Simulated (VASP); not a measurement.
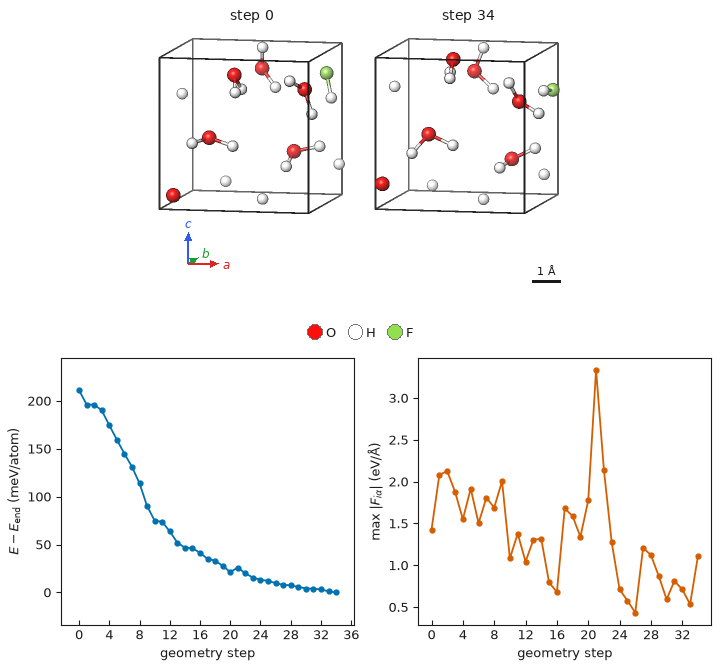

First and last geometry of a relaxation of an amorphous cell of composition H₁₃O₆F, with the history of the run. A ball-and-stick model of the cell of the calculation, seen slightly off an axis.

The run lets the atoms move in a fixed cell.

All numbers below come from Kohn-Sham DFT of a periodic cell, PBE with D3(BJ), VASP PAW PBE potentials, recommended in VASP.

Input file:
```
SYSTEM = H13O6F
ALGO     = Normal         ! electronic algorithm
EDIFF    = 1E-6           ! SCF threshold, eV
EDIFFG   = -0.3           ! ionic threshold
ENCUT    = 520            ! plane-wave cutoff, eV
GGA      = PE             ! functional
IBRION   = 2              ! ionic algorithm
ISIF     = 2              ! what is computed and relaxed
ISMEAR   = -1             ! smearing method
IVDW     = 12             ! dispersion correction
LASPH    = .TRUE.         ! aspherical terms in the spheres
LCHARG   = .FALSE.        ! write CHGCAR
LREAL    = Auto         
LWAVE    = .FALSE.        ! write WAVECAR
NELM     = 100            ! most SCF steps
NSW      = 35             ! ionic steps
PREC     = Accurate       ! precision mode
SIGMA    = 0.02           ! smearing width, eV
```

Run as
```bash
cat potpaw_PBE.64/O/POTCAR potpaw_PBE.64/H/POTCAR potpaw_PBE.64/F/POTCAR > POTCAR
mpirun -np 1 vasp_gam > vasp.out
```

Question: What do the curves and the structures tell?

Answer: The relaxation stopped without meeting its thresholds, so the last structure isn't shown to be converged. The energy falls by 211 meV per atom in 34 geometry steps. Largest force component: 1.4 eV/Å at the start, 1.1 eV/Å at the end. The atom that moves furthest is the F atom (0.73 Å along [2 1 −3]). Largest moves by element: F 0.73 Å, H 0.71 Å, O 0.65 Å. The cell stays as it was. Near-neighbour distances that change, for instance: F–H 0.934 → 0.989 Å, H–O 0.969 → 1.014 Å, H–O 0.969 → 0.990 Å, H–O 0.969 → 0.951 Å. Bond angles that change, for instance: H–O–H 104.0° → 109.1°, H–O–H 104.0° → 101.5°.

Limits of the set-up: the periodic images lie only 5.6 Å apart, so the values are limited by the cell's size.

Timing: the PBE+D3(BJ) relaxation behind this (20 atoms in its input) lasted 4.2 min of wall time on one MPI rank of Intel Xeon 6975P-C (Granite Rapids). The host was shared with other jobs.
